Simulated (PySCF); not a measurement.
Run report: ZnH2BrCl, single-point calculation

System: ZnH2BrCl.
Method: RKS B3LYP-D4/6-31G, density fitting (PySCF 2.14.0).

The geometry is the product side of a reaction. The reaction was set up to form Zn1–H5 and Br2–H4 and to break Zn1–Br2 and H4–H5 (atoms counted from 1 in the order of the input); sticks are drawn by distance alone. The run did not end well. The geometry comes from this level: PBE0-D4/def2-TZVP.

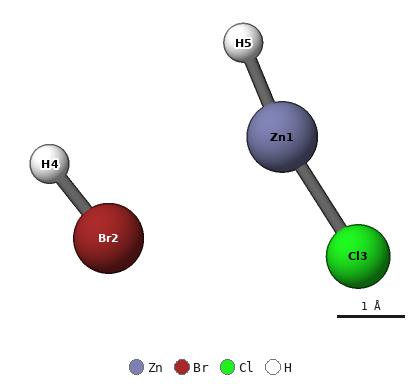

The input geometry (ball-and-stick view, seen on its broad side; atoms are numbered from 1 in the order of the input). Sticks mark near contacts.

## What the run reported

```json
{"quantity": "outcome", "value": "ended with an error"}
{"quantity": "hardware", "value": "4 threads of Arm Neoverse V1, 23 GiB of memory available, shared host"}
{"quantity": "wall time", "value": "1.1 s (CPU time 1.6 s)"}
{"quantity": "peak memory", "value": "0.36 GiB"}
```

The run ended with an error.

## The input
```python
import json, numpy as np
from pyscf import gto, scf, dft, mp, cc
EV, BOHR = 27.211386245988, 0.529177210903
mol = gto.M(atom="""
Zn -0.994105 0.168589 0.740603
Br 1.166770 -0.560131 -1.235236
Cl -2.295481 -1.320745 -0.021763
H 2.136970 0.399342 -0.830353
H -0.254591 1.295963 1.458329
""", basis="6-31g", charge=0, spin=0, max_memory=8670, verbose=0)
def mean_field(mol, dm=None):
    mf = dft.RKS(mol, xc="b3lypg").density_fit()
    mf.conv_tol = 1e-9; mf.grids.level = 4
    mf.kernel(dm0=dm)
    if not mf.converged: mf = mf.newton().run(mf.mo_coeff, mf.mo_occ)
    assert mf.converged
    return mf
def d4(mol):
    from pyscf.dispersion.dftd4 import DFTD4Dispersion
    real = gto.M(atom=[(mol.atom_pure_symbol(i), mol.atom_coord(i)) for i in range(5)], unit='B', charge=mol.charge, spin=None, basis='def2-svp', verbose=0)
    r = DFTD4Dispersion(real, xc="b3lyp", atm=True).get_dispersion(grad=True); return r["energy"], r["gradient"]
def energy_and_gradient(mol, dm=None):
    mf = mean_field(mol, dm); e, g = d4(mol)
    return mf, (mf.e_tot + e) * EV, (mf.nuc_grad_method().kernel()[:5] + g) * EV / BOHR
out = {}
mf = mean_field(mol); e = d4(mol)[0]
out.update(energy=(mf.e_tot + e) * EV, converged=True, dispersion=e * EV)
out['s2'] = mf.spin_square()[0]; out['nelec'] = mol.nelec
print(f"Total energy {out['energy']:.6f} eV, <S^2> {out['s2']:.4f}")
json.dump(out, open("out.json", "w"), default=float)
```

Launch command:
```bash
OMP_NUM_THREADS=4 python run.py
```

## The program's output
```
Some elements are not found in the specified auxiliary basis set cc-pvdz-jkfit.
To proceed, you can generate even-tempered Gaussian (ETB) functions for the missing elements.
Three routines are available for this system:
1. PySCF's built-in basis generation function
    mf.with_df.auxbasis = pyscf.df.make_auxbasis(mol)
2. ORCA recommended AutoAux ETB
    mf.with_df.auxbasis = pyscf.df.autoaux(mol)
3. Gaussian package recommended ETB
    mf.with_df.auxbasis = pyscf.df.autoabs(mol)

pyscf.lib.exceptions.BasisNotFoundError: Basis set not found for Zn

During handling of the above exception, another exception occurred:

KeyError: 'Basis set cc-pvdz-jkfit does not exist'

During handling of the above exception, another exception occurred:

pyscf.lib.exceptions.BasisNotFoundError: Basis set not found for Zn in cc-pvdz-jkfit
```
